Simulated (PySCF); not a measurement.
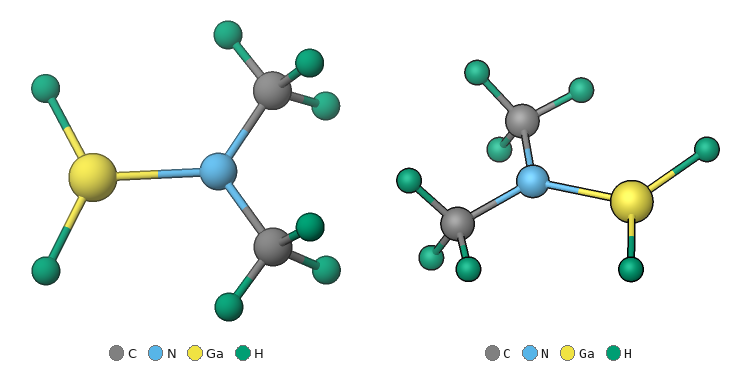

(Drawn from a calculation with PySCF.)

The same structure drawn twice, from different directions.

Identify the structure.

Formula C₂H₈GaN. Its SMILES string is `C[N](C)[GaH2]`. The point group is C2v. Coordination: 2 C tetrahedral; 1 N trigonal planar; 1 Ga trigonal planar.

Timing: the PBE0-D3(BJ)/def2-SVP geometry optimisation behind this (12 atoms in its input) took 19 s of wall time on one thread (processor not recorded).
